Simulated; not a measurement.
# Layer-resolved density of states of OH/Fe(110)

The density of states of OH/Fe(110), projected onto the atoms of each layer (LDA, 7 × 7 k-points in the plane). Symbols along the top name the layers, the dashed line is the Fermi level. The brightest or darkest 1 % of values share one colour.

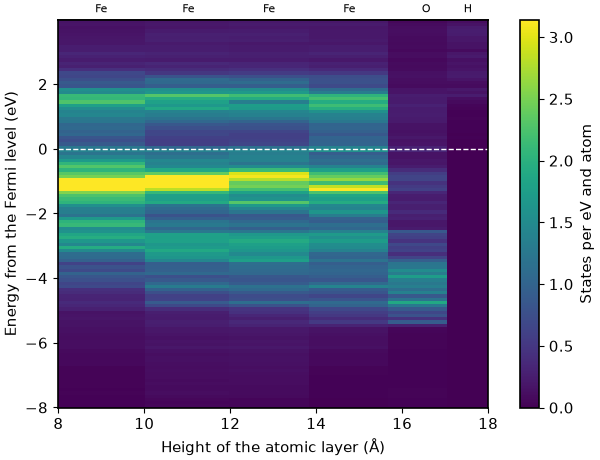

Within 1 eV of the Fermi level the Fe layer at 9.0 Å has the most states, 1.52 per eV and atom, and the H layer at 17.5 Å the fewest, 0.01. There is one OH to 11.6 Å² of surface. OH sits on the upper face alone, on top of metal atoms; whether it would rather sit elsewhere isn't told here. The lower face is bare.

Unless a measurement is named, the values are calculated.

The run (relaxation of atoms and DOS, LDA, spin-polarised, Fe8HO, 20 atoms, k-mesh 7×7×1, cutoff 420 eV) took 27 min on 4 threads of Arm Neoverse V1, shared host.
